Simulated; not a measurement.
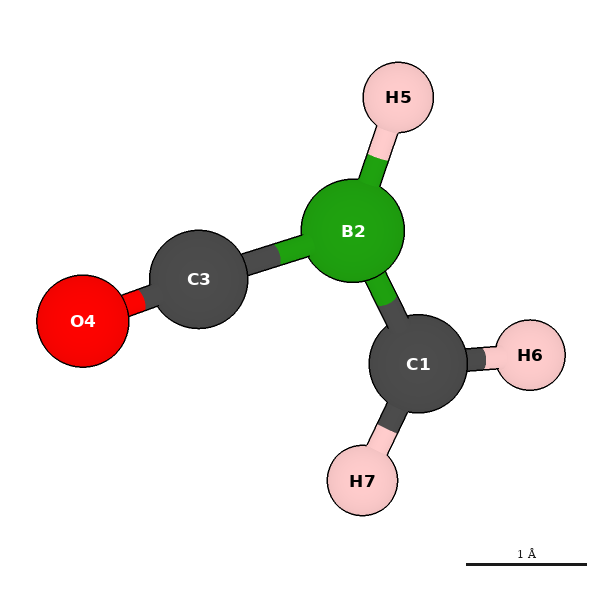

Orthographic view with a scale bar. The computed structure is the end point of a PBE0-D4/def2-TZVP optimisation. No frequency run is at hand to confirm it as a minimum.

Reconstruct the coordinates (Å) as seen: x to the right, y up, z towards the viewer, origin at the mean of the atomic positions.

```xyz
7
C2H3BO
C    0.70  -0.50  -0.61
B    0.15   0.61   0.13
C   -1.14   0.21   0.77
O   -2.11  -0.14   1.24
H    0.53   1.73   0.29
H    1.64  -0.43  -1.16
H    0.23  -1.48  -0.67
```

The PBE0-D4/def2-TZVP run behind this (7 atoms in its input) took 16 s on 2 threads of Arm Neoverse V1. The host was shared, so the time is rough. The program was a development build.
